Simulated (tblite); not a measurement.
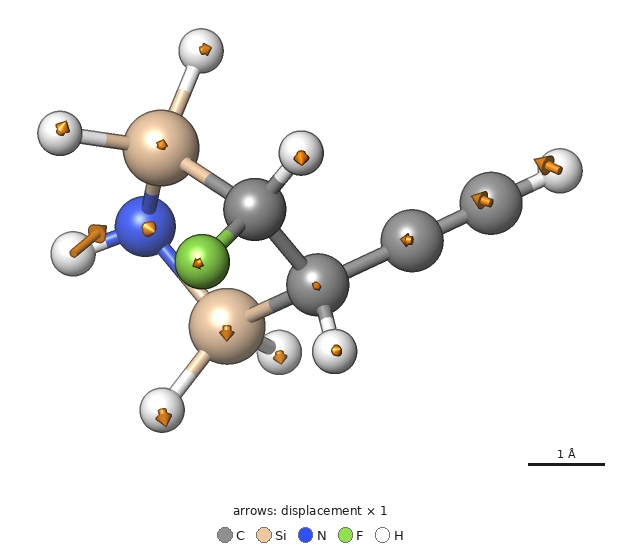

This is a relaxation of C4H8FNSi2. The starting structure is drawn; orange arrows show the displacements, at their true length. The two geometries are superimposed by the best rigid fit.

A ball-and-stick model, seen from a free direction.

Computed with GFN2-xTB geometry optimisation, gas phase in tblite. 

Which element moves most?

Hydrogen: up to 0.82 Å, against 0.33 Å for carbon.

What did the optimiser do to the structure, and how much energy did it gain?

The atom that moves furthest after the best rigid fit is an H atom (0.82 Å). By element the largest moves are H 0.82 Å, C 0.33 Å, N 0.25 Å, Si 0.22 Å, F 0.15 Å. Among the contacts that change: C–F 1.359 → 1.395 Å, C–Si 1.892 → 1.917 Å, C–C 1.218 → 1.198 Å, H–Si 1.484 → 1.464 Å. Bond angles that change, for instance: Si–N–Si 103.8° → 119.0°, N–Si–C 108.2° → 95.7°, Si–N–H 108.2° → 120.4°. After 95 geometry steps the energy has fallen by 0.621 eV.

The GFN2-xTB geometry optimisation behind this (16 atoms in its input) took 0.73 s on one thread of Arm Neoverse V1, with a peak memory of 0.18 GiB. The host was shared with other jobs.
